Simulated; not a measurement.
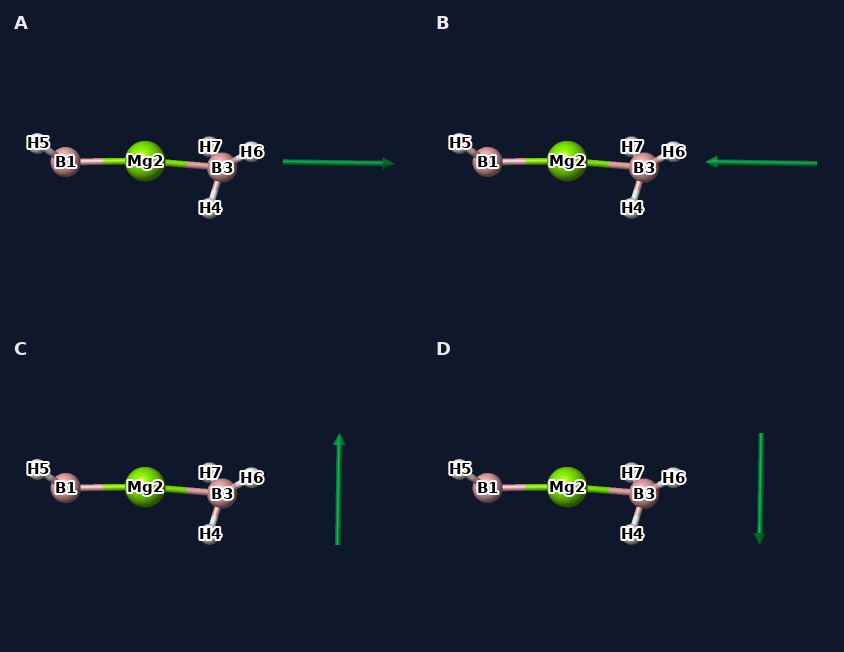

The same molecule four times, each with an arrow. The computed structure is the end point of a PBE-D4/def2-SVP optimisation. No frequency run is at hand to confirm it as a minimum. Level of theory: RKS PBE-D4/def2-SVP.

Which arrow points along the dipole moment, from the negative to the positive end?

Answer. B. The dipole moment is 2.00 D; it points from the side of H6 to the side of H5 (the outermost atoms at the two ends).

The run behind this (7 atoms in its input) took 9.5 s (wall time) on 2 threads of Arm Neoverse V2. The host was shared with other jobs. The program was a development build.
